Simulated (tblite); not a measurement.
**Geometry relaxation of C4H8PSi (part 1 of 2)**

The run: geometry relaxation of C4H8PSi, multiplicity 2. Method and program: GFN2-xTB geometry optimisation, gas phase (tblite 0.8.0).

It belongs to a series of runs on one base structure; here: H removed from P.

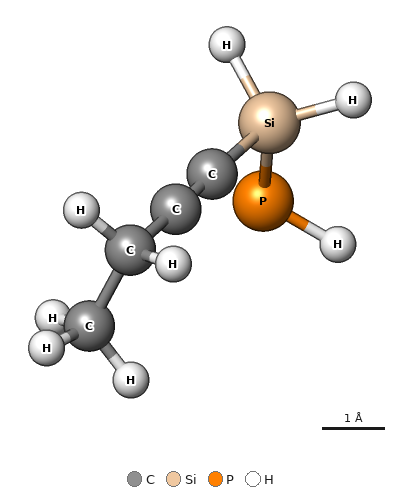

**Figure 1.** The structure as given in the input (ball-and-stick view, seen at a tilt). Bond lengths as drawn: C–C 1.20 to 1.49 Å, C–H 1.09 to 1.13 Å, C–Si 1.83 Å, H–P 1.42 Å, H–Si 1.47 to 1.48 Å and P–Si 2.14 Å.

The input:
```
{"job": {"kind": "relax", "xc": "GFN2-xTB", "basis": "xTB"}, "charge": 0, "multiplicity": 2}
C     -2.353000    -0.831300    -0.003600
C     -1.866600     0.575000     0.106900
C     -0.396100     0.594200    -0.053100
C      0.794700     0.642100    -0.199700
Si     2.615100     0.692100    -0.377900
P      3.294300    -1.330300    -0.469600
H     -3.482300    -0.765500    -0.065100
H     -1.990500    -1.386300    -0.866900
H     -2.166600    -1.478700     0.889800
H     -2.167200     1.056100     1.086800
H     -2.394500     1.171600    -0.671400
H      2.952200     1.325000    -1.672300
H      3.253200     1.507000     0.660000
H      3.906600    -1.771500     0.734000
```

The first line tells a small driver script what to run in tblite; the rest is the geometry in Å.

Run on 1 CPU thread, shared host.

Run as:
```bash
OMP_NUM_THREADS=1 python <driver script> task.json out
```

The program's output:
```
step      E/eV     max force
  0    -456.19885    2.698
  1    -456.39989    1.996
  2    -456.39744    3.992
  3    -456.49613    0.488
  4    -456.52187    0.441
  5    -456.55128    0.579
  6    -456.56347    0.366
  7    -456.57997    0.350
  8    -456.59115    0.359
  9    -456.59971    0.262
 10    -456.60459    0.188
 11    -456.60922    0.233
 12    -456.61345    0.253
 13    -456.61694    0.149
 14    -456.61939    0.106
 15    -456.62119    0.134
 16    -456.62248    0.131
 17    -456.62350    0.077
 18    -456.62444    0.074
 19    -456.62532    0.085
 20    -456.62603    0.090
 21    -456.62654    0.060
 22    -456.62692    0.052
 23    -456.62731    0.060
 24    -456.62772    0.060
 25    -456.62805    0.056
 26    -456.62828    0.058
 27    -456.62848    0.053
 28    -456.62870    0.049
 29    -456.62895    0.046
 30    -456.62915    0.032
 31    -456.62931    0.035
 32    -456.62951    0.051
 33    -456.62988    0.087
 34    -456.63054    0.114
 35    -456.63139    0.104
 36    -456.63198    0.050
 37    -456.63229    0.038
 38    -456.63253    0.043
 39    -456.63281    0.060
 40    -456.63315    0.057
 41    -456.63347    0.062
 42    -456.63376    0.055
 43    -456.63407    0.052
 44    -456.63439    0.061
 45    -456.63465    0.044
 46    -456.63481    0.032
 47    -456.63498    0.049
 48    -456.63519    0.051
 49    -456.63557    0.036
 50    -456.63568    0.029
 51    -456.63589    0.034
 52    -456.63607    0.038
 53    -456.63632    0.035
 54    -456.63649    0.031
 55    -456.63662    0.029
 56    -456.63679    0.032
 57    -456.63705    0.044
 58    -456.63740    0.057
 59    -456.63778    0.064
 60    -456.63818    0.056
 61    -456.63860    0.061
 62    -456.63908    0.059
 63    -456.63953    0.046
 64    -456.63977    0.040
 65    -456.64009    0.054
 66    -456.64056    0.065
 67    -456.64091    0.089
 68    -456.64141    0.047
 69    -456.64156    0.032
 70    -456.64166    0.026
 71    -456.64176    0.029
 72    -456.64202    0.041
 73    -456.64228    0.043
 74    -456.64256    0.058
 75    -456.64283    0.064
 76    -456.64322    0.059
 77    -456.64368    0.092
 78    -456.64345    0.144
 79    -456.64457    0.062
 80    -456.64491    0.039
 81    -456.64555    0.052
 82    -456.64584    0.049
 83    -456.64657    0.037
 84    -456.64676    0.028
 85    -456.64686    0.027
 86    -456.64698    0.028
 87    -456.64719    0.037
 88    -456.64739    0.035
 89    -456.64751    0.026
 90    -456.64758    0.024
 91    -456.64764    0.025
 92    -456.64775    0.035
 93    -456.64789    0.034
 94    -456.64807    0.027
 95    -456.64814    0.028
 96    -456.64823    0.028
 97    -456.64838    0.027
 98    -456.64854    0.028
 99    -456.64859    0.043
100    -456.64864    0.014
101    -456.64866    0.009
```

Trajectory as extended XYZ (Å, eV, eV/Å), 34 of the 102 frames kept, from step=0 to step=101:
```
14
Properties=species:S:1:pos:R:3:forces:R:3 step=0 energy=-456.19885
C    -2.3530   -0.8313   -0.0036   -2.1040  -1.4510   0.8650
C    -1.8666    0.5750    0.1069    0.7300   1.0680   0.2940
C    -0.3961    0.5942   -0.0531   -1.5450   0.4620   0.1700
C     0.7947    0.6421   -0.1997    0.0380   0.0780   0.0620
Si    2.6151    0.6921   -0.3779    0.2440   1.5860   0.1500
P     3.2943   -1.3303   -0.4696    0.7530  -2.2770  -0.1880
H    -3.4823   -0.7655   -0.0651    1.0190  -0.3380  -0.1090
H    -1.9905   -1.3863   -0.8669    0.0470   0.3300  -0.0400
H    -2.1666   -1.4787    0.8898    0.1820   0.6970  -0.5660
H    -2.1672    1.0561    1.0868    0.4770  -0.5940  -0.7770
H    -2.3945    1.1716   -0.6714    0.7180  -0.1510   0.2080
H     2.9522    1.3250   -1.6723   -0.0880  -0.1480   0.0660
H     3.2532    1.5070    0.6600   -0.1130   0.0520   0.1460
H     3.9066   -1.7715    0.7340   -0.3580   0.6870  -0.2810
14
Properties=species:S:1:pos:R:3:forces:R:3 step=3 energy=-456.49613
C    -2.3974   -0.8576    0.0128    0.2140   0.2380  -0.0600
C    -1.8601    0.5840    0.1122   -0.1230  -0.3990  -0.1300
C    -0.4203    0.6154   -0.0501   -0.0350   0.2110   0.0260
C     0.7778    0.6458   -0.1938    0.1110   0.1170   0.0790
Si    2.6211    0.7291   -0.3748   -0.1150  -0.3930   0.0120
P     3.3155   -1.4039   -0.4851   -0.0460  -0.2460  -0.4190
H    -3.4679   -0.7804   -0.0703   -0.4090  -0.2360  -0.0670
H    -1.9935   -1.3702   -0.8623   -0.0870   0.1760   0.0470
H    -2.1579   -1.4596    0.8809    0.1280   0.0620   0.1710
H    -2.1488    1.0369    1.0652    0.1410  -0.1070   0.0830
H    -2.3646    1.1684   -0.6661    0.3180   0.0620  -0.0910
H     2.9494    1.3206   -1.6730   -0.0170  -0.0110  -0.0880
H     3.2516    1.5132    0.6726    0.0100   0.1120   0.2690
H     3.8944   -1.7423    0.7298   -0.0900   0.4140   0.1690
14
Properties=species:S:1:pos:R:3:forces:R:3 step=6 energy=-456.56347
C    -2.4058   -0.8539    0.0153   -0.1390  -0.0950   0.0130
C    -1.8641    0.5661    0.1061    0.0960   0.2800   0.0400
C    -0.4244    0.6380   -0.0471    0.3250  -0.1480  -0.0100
C     0.7770    0.6593   -0.1823   -0.1140   0.0650   0.0960
Si    2.6196    0.7052   -0.3717    0.1450  -0.1620   0.0060
P     3.3194   -1.4496   -0.5255   -0.0220   0.1520   0.0530
H    -3.4924   -0.8099   -0.0763    0.0990  -0.1170   0.0680
H    -2.0016   -1.3508   -0.8601    0.0020  -0.0660  -0.1030
H    -2.1433   -1.4446    0.8915    0.0010   0.0730  -0.0190
H    -2.1300    1.0186    1.0649   -0.0320  -0.0220   0.0820
H    -2.3253    1.1739   -0.6753    0.0160   0.0650  -0.1120
H     2.9455    1.3157   -1.6774   -0.0510  -0.0900   0.1260
H     3.2473    1.5191    0.6969   -0.1590  -0.2350  -0.1100
H     3.8775   -1.6876    0.7391   -0.1670   0.2990  -0.1290
14
Properties=species:S:1:pos:R:3:forces:R:3 step=9 energy=-456.59971
C    -2.4125   -0.8529    0.0131    0.1650   0.1050  -0.0600
C    -1.8565    0.5786    0.1038    0.0020  -0.1170  -0.0260
C    -0.4096    0.6296   -0.0425   -0.2200  -0.1250   0.0680
C     0.7891    0.6760   -0.1640    0.1560  -0.0560   0.0300
Si    2.6306    0.6677   -0.3709   -0.1240   0.1620  -0.0640
P     3.3169   -1.4552   -0.5466    0.0010  -0.0170  -0.0140
H    -3.4997   -0.8426   -0.0698    0.1080   0.0770   0.0670
H    -2.0086   -1.3470   -0.8690   -0.0150  -0.0370   0.0400
H    -2.1338   -1.4267    0.8960    0.0110   0.0130  -0.0820
H    -2.1230    1.0073    1.0758   -0.0250   0.0730  -0.0990
H    -2.2977    1.1871   -0.6938    0.0030   0.0190   0.0980
H     2.9363    1.2998   -1.6637    0.0030  -0.0370   0.0090
H     3.2236    1.4883    0.6992   -0.0180  -0.1770   0.0070
H     3.8443   -1.6104    0.7303   -0.0470   0.1160   0.0260
14
Properties=species:S:1:pos:R:3:forces:R:3 step=12 energy=-456.61345
C    -2.4010   -0.8460    0.0070   -0.0590  -0.1000   0.0300
C    -1.8524    0.5769    0.1014   -0.0150   0.0240   0.0080
C    -0.4091    0.6100   -0.0345    0.1410   0.0400   0.0050
C     0.7914    0.6732   -0.1511   -0.2380  -0.0800   0.0330
Si    2.6214    0.6684   -0.3791   -0.0440  -0.0810  -0.0350
P     3.3148   -1.4536   -0.5540   -0.0150   0.0120  -0.0210
H    -3.4866   -0.8426   -0.0585   -0.0260   0.1020  -0.0040
H    -2.0107   -1.3524   -0.8709    0.0470  -0.0070  -0.0480
H    -2.1273   -1.4196    0.8877    0.1070  -0.0520   0.0280
H    -2.1251    1.0130    1.0679   -0.0100   0.0310  -0.0350
H    -2.2891    1.1948   -0.6896    0.0200   0.0110   0.0040
H     2.9340    1.2914   -1.6608    0.0280   0.0830  -0.1640
H     3.2135    1.4533    0.7022    0.0770  -0.0330   0.1330
H     3.8257   -1.5673    0.7302   -0.0120   0.0490   0.0640
14
Properties=species:S:1:pos:R:3:forces:R:3 step=15 energy=-456.62119
C    -2.3974   -0.8501    0.0059   -0.0160  -0.0050   0.0220
C    -1.8525    0.5750    0.1004   -0.0300   0.0180   0.0160
C    -0.4121    0.6027   -0.0267   -0.0720   0.0570   0.0020
C     0.7853    0.6622   -0.1413    0.1240  -0.0390  -0.0330
Si    2.6117    0.6652   -0.3890    0.0860   0.0350  -0.0250
P     3.3132   -1.4542   -0.5595    0.0140   0.0150   0.0640
H    -3.4825   -0.8317   -0.0517   -0.0400  -0.0050  -0.0040
H    -2.0081   -1.3551   -0.8758   -0.0120   0.0350   0.0020
H    -2.1104   -1.4213    0.8850    0.0440  -0.0430  -0.0010
H    -2.1279    1.0202    1.0598   -0.0380  -0.0020   0.0590
H    -2.2806    1.2006   -0.6875   -0.0120  -0.0230  -0.0730
H     2.9345    1.2947   -1.6753   -0.0280   0.0320   0.0060
H     3.2148    1.4244    0.7175    0.0050  -0.0810  -0.0250
H     3.8112   -1.5330    0.7361   -0.0250   0.0060  -0.0110
14
Properties=species:S:1:pos:R:3:forces:R:3 step=18 energy=-456.62444
C    -2.3982   -0.8520    0.0085    0.0310   0.0620   0.0000
C    -1.8554    0.5772    0.1021    0.0360   0.0020   0.0020
C    -0.4120    0.6080   -0.0242    0.0430   0.0270   0.0000
C     0.7878    0.6520   -0.1411   -0.0230  -0.0080  -0.0290
Si    2.6166    0.6664   -0.3966   -0.0410   0.0070  -0.0170
P     3.3138   -1.4522   -0.5554    0.0080  -0.0200  -0.0220
H    -3.4850   -0.8282   -0.0488    0.0360  -0.0540   0.0350
H    -2.0088   -1.3513   -0.8776   -0.0400   0.0420   0.0180
H    -2.0983   -1.4274    0.8830   -0.0290   0.0120  -0.0450
H    -2.1343    1.0227    1.0627   -0.0220  -0.0130  -0.0250
H    -2.2790    1.1987   -0.6948   -0.0070  -0.0560   0.0150
H     2.9314    1.3016   -1.6819   -0.0200   0.0300   0.0220
H     3.2177    1.4032    0.7221    0.0260  -0.0240  -0.0090
H     3.8032   -1.5192    0.7400    0.0030  -0.0070   0.0560
14
Properties=species:S:1:pos:R:3:forces:R:3 step=21 energy=-456.62654
C    -2.3954   -0.8472    0.0104   -0.0020  -0.0330  -0.0060
C    -1.8532    0.5797    0.1038   -0.0030   0.0030   0.0000
C    -0.4100    0.6147   -0.0219    0.0100  -0.0060   0.0070
C     0.7894    0.6439   -0.1454   -0.0470   0.0270  -0.0200
Si    2.6161    0.6677   -0.4038   -0.0090  -0.0580   0.0140
P     3.3160   -1.4528   -0.5532    0.0230  -0.0090   0.0100
H    -3.4822   -0.8319   -0.0416    0.0110  -0.0040   0.0390
H    -2.0140   -1.3433   -0.8781    0.0060   0.0110  -0.0550
H    -2.0929   -1.4306    0.8766    0.0050   0.0070   0.0200
H    -2.1419    1.0235    1.0617    0.0080   0.0190  -0.0200
H    -2.2792    1.1906   -0.6987   -0.0040   0.0040   0.0100
H     2.9264    1.3112   -1.6839   -0.0080   0.0360   0.0000
H     3.2231    1.3842    0.7234    0.0240   0.0110  -0.0050
H     3.7970   -1.5103    0.7486   -0.0140  -0.0080   0.0060
14
Properties=species:S:1:pos:R:3:forces:R:3 step=24 energy=-456.62772
C    -2.3932   -0.8480    0.0103    0.0070  -0.0110  -0.0030
C    -1.8530    0.5802    0.1043   -0.0330  -0.0170  -0.0090
C    -0.4105    0.6179   -0.0198   -0.0560  -0.0220  -0.0020
C     0.7872    0.6444   -0.1518    0.0540   0.0220  -0.0090
Si    2.6147    0.6618   -0.4057    0.0220   0.0320  -0.0040
P     3.3211   -1.4557   -0.5510    0.0210  -0.0140   0.0050
H    -3.4797   -0.8355   -0.0320   -0.0170   0.0110   0.0120
H    -2.0167   -1.3366   -0.8855   -0.0010  -0.0040  -0.0030
H    -2.0892   -1.4315    0.8756    0.0460  -0.0150   0.0000
H    -2.1447    1.0266    1.0588    0.0020   0.0200   0.0170
H    -2.2803    1.1865   -0.6995   -0.0090   0.0300  -0.0170
H     2.9218    1.3213   -1.6827   -0.0140  -0.0120   0.0480
H     3.2296    1.3767    0.7221   -0.0080  -0.0110  -0.0340
H     3.7923   -1.5085    0.7549   -0.0150  -0.0110   0.0010
14
Properties=species:S:1:pos:R:3:forces:R:3 step=28 energy=-456.62870
C    -2.3915   -0.8495    0.0106   -0.0110   0.0130   0.0090
C    -1.8562    0.5805    0.1032    0.0170   0.0210  -0.0030
C    -0.4124    0.6162   -0.0200    0.0310   0.0070  -0.0230
C     0.7858    0.6479   -0.1568   -0.0460  -0.0020   0.0180
Si    2.6146    0.6591   -0.4076   -0.0220  -0.0310   0.0140
P     3.3285   -1.4587   -0.5495    0.0010   0.0200  -0.0050
H    -3.4790   -0.8373   -0.0209    0.0060  -0.0140   0.0090
H    -2.0202   -1.3323   -0.8911   -0.0190  -0.0050   0.0160
H    -2.0761   -1.4345    0.8720    0.0280   0.0030  -0.0280
H    -2.1469    1.0318    1.0573    0.0060  -0.0150  -0.0150
H    -2.2824    1.1877   -0.7023    0.0020  -0.0050   0.0090
H     2.9161    1.3285   -1.6758    0.0100   0.0040  -0.0280
H     3.2345    1.3678    0.7170    0.0080   0.0180   0.0210
H     3.7845   -1.5077    0.7619   -0.0120  -0.0150   0.0060
14
Properties=species:S:1:pos:R:3:forces:R:3 step=31 energy=-456.62931
C    -2.3913   -0.8481    0.0120    0.0100  -0.0100  -0.0130
C    -1.8570    0.5824    0.1015   -0.0060  -0.0070  -0.0050
C    -0.4141    0.6160   -0.0241   -0.0100   0.0220  -0.0050
C     0.7836    0.6506   -0.1581    0.0150  -0.0150   0.0140
Si    2.6121    0.6561   -0.4069    0.0160   0.0140   0.0030
P     3.3345   -1.4584   -0.5492    0.0010   0.0130   0.0060
H    -3.4789   -0.8405   -0.0120    0.0080  -0.0110   0.0300
H    -2.0261   -1.3302   -0.8916   -0.0140   0.0000  -0.0320
H    -2.0614   -1.4367    0.8651   -0.0010   0.0170   0.0110
H    -2.1472    1.0333    1.0552    0.0090  -0.0020   0.0030
H    -2.2842    1.1887   -0.7036   -0.0070  -0.0010  -0.0020
H     2.9133    1.3325   -1.6730    0.0050  -0.0170  -0.0140
H     3.2385    1.3654    0.7152   -0.0090   0.0070   0.0150
H     3.7775   -1.5117    0.7675   -0.0190  -0.0110  -0.0110
14
Properties=species:S:1:pos:R:3:forces:R:3 step=34 energy=-456.63054
C    -2.3882   -0.8478    0.0111    0.0260  -0.0130  -0.0110
C    -1.8591    0.5852    0.0960   -0.0110  -0.0240  -0.0160
C    -0.4174    0.6226   -0.0340   -0.0170  -0.0050   0.0210
C     0.7815    0.6507   -0.1544    0.0870  -0.0120  -0.0080
Si    2.6110    0.6533   -0.4040    0.0260   0.1090  -0.0210
P     3.3460   -1.4534   -0.5488   -0.0040  -0.0240  -0.0350
H    -3.4757   -0.8514    0.0152   -0.0010   0.0140   0.0250
H    -2.0428   -1.3263   -0.9024   -0.0060   0.0130  -0.0290
H    -2.0320   -1.4346    0.8540    0.0020  -0.0080   0.0250
H    -2.1443    1.0345    1.0512   -0.0070   0.0080   0.0180
H    -2.2892    1.1904   -0.7066   -0.0370   0.0140  -0.0240
H     2.9101    1.3341   -1.6734   -0.0090  -0.0530   0.0500
H     3.2428    1.3632    0.7182   -0.0360  -0.0110  -0.0170
H     3.7566   -1.5209    0.7758   -0.0110  -0.0070   0.0230
14
Properties=species:S:1:pos:R:3:forces:R:3 step=37 energy=-456.63229
C    -2.3810   -0.8489    0.0089    0.0070   0.0060   0.0160
C    -1.8622    0.5887    0.0858    0.0150  -0.0010  -0.0050
C    -0.4197    0.6311   -0.0481    0.0200  -0.0170   0.0280
C     0.7821    0.6484   -0.1481    0.0070   0.0080  -0.0240
Si    2.6113    0.6593   -0.4007    0.0090  -0.0090   0.0060
P     3.3631   -1.4444   -0.5498   -0.0100  -0.0080  -0.0180
H    -3.4675   -0.8655    0.0615    0.0060   0.0280   0.0010
H    -2.0703   -1.3199   -0.9216    0.0000   0.0270   0.0080
H    -1.9854   -1.4320    0.8370    0.0100  -0.0320  -0.0020
H    -2.1407    1.0368    1.0451   -0.0100  -0.0100  -0.0170
H    -2.3025    1.1940   -0.7125   -0.0140  -0.0160  -0.0060
H     2.9056    1.3304   -1.6713    0.0050  -0.0070  -0.0030
H     3.2451    1.3601    0.7222   -0.0210   0.0270   0.0140
H     3.7216   -1.5385    0.7895   -0.0230   0.0050   0.0010
14
Properties=species:S:1:pos:R:3:forces:R:3 step=40 energy=-456.63315
C    -2.3780   -0.8491    0.0109   -0.0050   0.0000   0.0010
C    -1.8604    0.5887    0.0832    0.0070   0.0020   0.0260
C    -0.4169    0.6303   -0.0461   -0.0030   0.0080  -0.0130
C     0.7847    0.6484   -0.1509   -0.0290   0.0080  -0.0090
Si    2.6140    0.6616   -0.3993    0.0020  -0.0500   0.0100
P     3.3643   -1.4438   -0.5526   -0.0050   0.0140   0.0280
H    -3.4642   -0.8626    0.0715    0.0080   0.0090   0.0080
H    -2.0757   -1.3141   -0.9247    0.0020  -0.0040   0.0010
H    -1.9756   -1.4368    0.8335    0.0000  -0.0040  -0.0220
H    -2.1418    1.0358    1.0415   -0.0010   0.0110   0.0010
H    -2.3080    1.1913   -0.7147    0.0440  -0.0350   0.0110
H     2.9061    1.3270   -1.6713    0.0170   0.0170  -0.0250
H     3.2406    1.3648    0.7255   -0.0090   0.0260   0.0150
H     3.7103   -1.5420    0.7914   -0.0280   0.0000  -0.0300
14
Properties=species:S:1:pos:R:3:forces:R:3 step=43 energy=-456.63407
C    -2.3728   -0.8493    0.0126    0.0010  -0.0120  -0.0110
C    -1.8587    0.5894    0.0801   -0.0070  -0.0180   0.0200
C    -0.4162    0.6338   -0.0512   -0.0070   0.0060  -0.0080
C     0.7853    0.6503   -0.1540    0.0150   0.0010  -0.0090
Si    2.6166    0.6599   -0.3950   -0.0120   0.0460  -0.0210
P     3.3717   -1.4398   -0.5539   -0.0050  -0.0070  -0.0020
H    -3.4572   -0.8646    0.1006    0.0110  -0.0060   0.0050
H    -2.0924   -1.3053   -0.9342   -0.0040  -0.0160   0.0020
H    -1.9466   -1.4419    0.8195   -0.0110  -0.0010  -0.0160
H    -2.1414    1.0373    1.0364    0.0030   0.0310   0.0350
H    -2.3115    1.1849   -0.7186    0.0400  -0.0020  -0.0110
H     2.9071    1.3241   -1.6719    0.0130  -0.0040   0.0270
H     3.2348    1.3736    0.7317   -0.0220  -0.0090  -0.0250
H     3.6805   -1.5528    0.7957   -0.0160  -0.0090   0.0120
14
Properties=species:S:1:pos:R:3:forces:R:3 step=46 energy=-456.63481
C    -2.3664   -0.8504    0.0131   -0.0010  -0.0090   0.0100
C    -1.8577    0.5898    0.0793    0.0060   0.0100  -0.0100
C    -0.4161    0.6381   -0.0583    0.0040  -0.0060   0.0300
C     0.7856    0.6519   -0.1584    0.0020   0.0010  -0.0090
Si    2.6166    0.6620   -0.3946   -0.0060   0.0120  -0.0140
P     3.3813   -1.4351   -0.5539   -0.0110   0.0050   0.0060
H    -3.4469   -0.8699    0.1374    0.0030  -0.0200  -0.0090
H    -2.1133   -1.2975   -0.9458   -0.0120  -0.0010   0.0070
H    -1.9114   -1.4480    0.7996   -0.0120  -0.0140   0.0090
H    -2.1412    1.0443    1.0340    0.0190  -0.0080  -0.0080
H    -2.3096    1.1782   -0.7245    0.0060   0.0250  -0.0040
H     2.9087    1.3241   -1.6692    0.0250   0.0180  -0.0090
H     3.2280    1.3753    0.7345   -0.0090   0.0000  -0.0090
H     3.6419   -1.5633    0.8045   -0.0160  -0.0120   0.0090
14
Properties=species:S:1:pos:R:3:forces:R:3 step=49 energy=-456.63557
C    -2.3660   -0.8519    0.0149   -0.0170  -0.0020   0.0010
C    -1.8547    0.5883    0.0823    0.0030  -0.0070   0.0000
C    -0.4133    0.6359   -0.0502    0.0120  -0.0120  -0.0090
C     0.7870    0.6531   -0.1641   -0.0100   0.0040   0.0000
Si    2.6168    0.6668   -0.3984    0.0160  -0.0190  -0.0070
P     3.3736   -1.4343   -0.5546   -0.0030   0.0080   0.0250
H    -3.4471   -0.8690    0.1329   -0.0060  -0.0110   0.0000
H    -2.1127   -1.2991   -0.9440    0.0050   0.0020   0.0080
H    -1.9189   -1.4554    0.8023   -0.0030   0.0220  -0.0030
H    -2.1377    1.0454    1.0360   -0.0040  -0.0160  -0.0140
H    -2.3003    1.1780   -0.7253    0.0000   0.0030   0.0240
H     2.9196    1.3258   -1.6713    0.0180   0.0240  -0.0190
H     3.2181    1.3826    0.7330    0.0110   0.0050   0.0050
H     3.6351   -1.5667    0.8045   -0.0230  -0.0020  -0.0120
```

Timing: the GFN2-xTB geometry optimisation behind this (14 atoms in its input) took 0.47 s of wall time on one thread of Arm Neoverse V2, with a peak memory of 0.18 GiB. The machine was shared, so the time is rough.
